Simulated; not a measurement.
# Counting the atoms in a cell of MoS₂

MoS₂ (space group Fm3̄m, No. 225); a = 5.872 Å. Cell and atoms were relaxed with PBE.

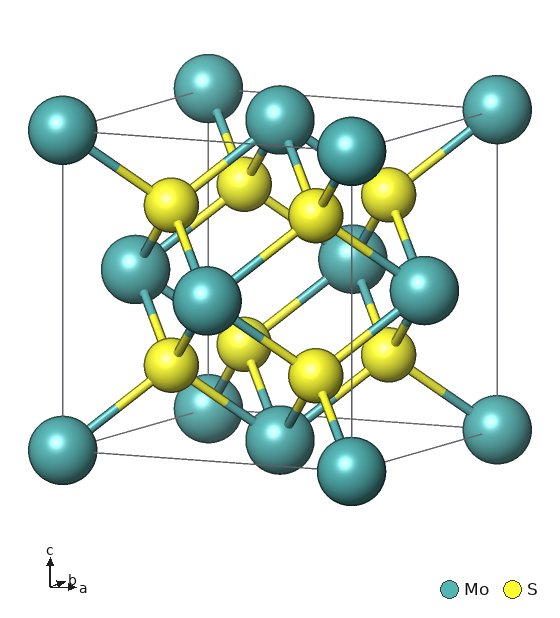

An atom on a face belongs half to this cell, one on an edge a quarter and one at a corner an eighth, since the neighbouring cells share it. That gives:

| element | place | drawn | share of each | atoms |
| --- | --- | --- | --- | --- |
| Mo | at a corner | 8 | 1/8 | 1 |
| Mo | on a face | 6 | 1/2 | 3 |
| S | inside | 8 | 1 | 8 |

So the cell holds 4 Mo and 8 S, which is four formula units of MoS₂.

Its volume is 202.52 Å³ and the atoms in it weigh 640.28 u, so the density is 640.28 × 1.6605 / 202.52 = 5.25 g/cm³.

This arrangement was built for the calculation; it isn't taken from a measured crystal.

Run time: 10 s on 2 threads of Arm Neoverse V2, shared host (cell relaxation, PBE, MoS2, 3 atoms, k-mesh 12×12×12, cutoff 420 eV).
